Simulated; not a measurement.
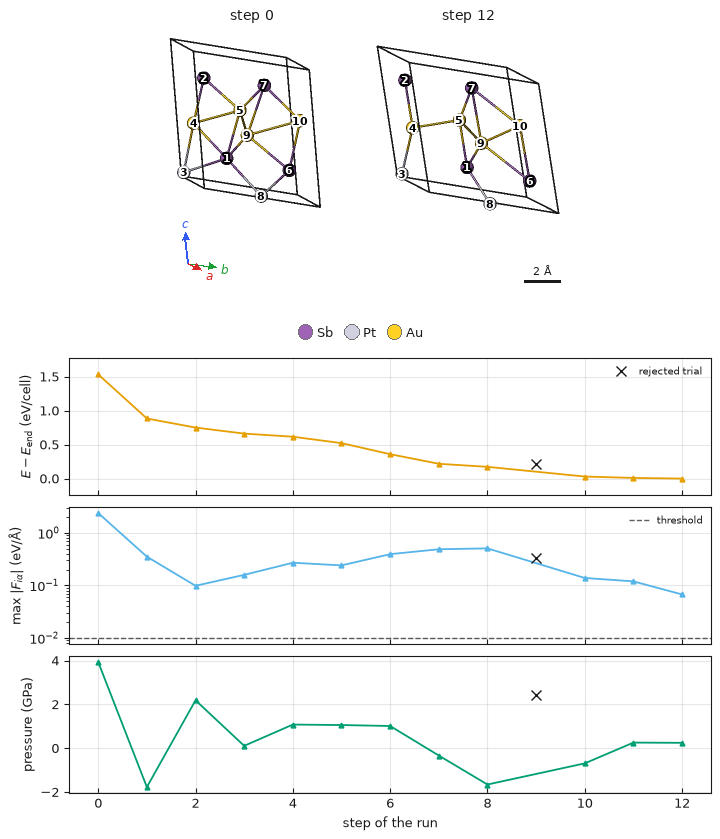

First and last geometry of a relaxation of a crystal of Sb2PtAu2 (built on the K2NiO2-139 type type), with the history of the run. The picture is a ball-and-stick view of the cell of the calculation, reduced to other axes, seen slightly off an axis. Lengths and directions refer to the drawn axes.

Case: shaken.

The calculation used an electronic-structure code, DFT, PBEsol, plane waves, PAW.

The input:
```yaml
crystal:
  lattice:
    - [-1.7483835042, 1.7737189314, 7.3686067532]
    - [3.6877646256, -3.6877813063, 14.8181369239]
    - [1.7674244758, 1.8629316248, -7.3857447907]
  atoms:
    - { symbol: Sb, position: [0.632413469, 0.2947988003, -2.65938e-05] }
    - { symbol: Sb, position: [0.3966457844, 0.1917430143, 0.0059411013] }
    - { symbol: Pt, position: [0.0020235639, 0.0174229865, 0.0056709971] }
    - { symbol: Au, position: [0.2070939682, 0.1026295854, -0.0059230462] }
    - { symbol: Au, position: [0.8097854366, 0.4051376642, 0.0145726684] }
    - { symbol: Sb, position: [0.5560585063, 0.8208579547, -0.0149469216] }
    - { symbol: Sb, position: [0.3897684509, 0.7108647971, 0.0177319804] }
    - { symbol: Pt, position: [0.0362697549, 0.4975894409, 0.0226145868] }
    - { symbol: Au, position: [0.1947151194, 0.566663185, -0.0644541596] }
    - { symbol: Au, position: [0.8277542555, 0.9283099417, 0.0846121554] }
kpoints:
  mp_grid: { grid: [6, 6, 6] }
hamiltonian:
  xc: pbesol
scf:
  occupations: { method: fermi_dirac, width: 0.05 }
relax:
  f_tol: 0.01
  cell: {}
  max_steps: 120
```

Launched with:
```bash
dft run input.yaml --threads 2 --pin off --max-ram 2211MiB --backend cpu --events-out ev --progress --plain --runs-dir out
```

Read the history and describe the run.

Answer. The run was cut off at its time limit before the relaxation converged, so the last structure is only a point on the way. After 11 accepted moves (12 points after the start) the energy has fallen by 1.533 eV per cell of the calculation. The largest force component goes from 2.4 to 0.067 eV/Å. Pressure: 3.93 GPa at the start and 0.25 GPa at the end. The line search rejected the trial step at point 9 of the run, counted from 0. The largest move relative to the cell is that of Sb1, 1.06 Å along [2 1 0]. By element the largest moves are Sb 1.06 Å, Au 0.73 Å, Pt 0.51 Å. The drawn cell changes as follows: a 3.637 → 4.015 Å (+10.4 %), b 7.223 → 7.734 Å (+7.1 %), c 7.778 → 7.432 Å (−4.5 %), α 102.6° → 106.1°, β 102.8° → 110.7°, γ 90.6° → 77.8°; the volume changes by +6.0 %. Among the contacts that change: Sb1–Pt3 2.765 → 4.203 Å, Sb1–Au4 2.822 → 3.990 Å, Sb2–Pt8 3.047 → 4.202 Å, Au4–Au10 2.804 → 3.948 Å. Near contacts open, among them: Sb1–Pt3 (2.77 → 4.20 Å). The space group (tolerance 0.01 Å) goes from P1 (No. 1) to P-1 (No. 2). Cost: 25 min on 2 threads of Arm Neoverse V1, on a shared host, peak memory 1.7 GiB.
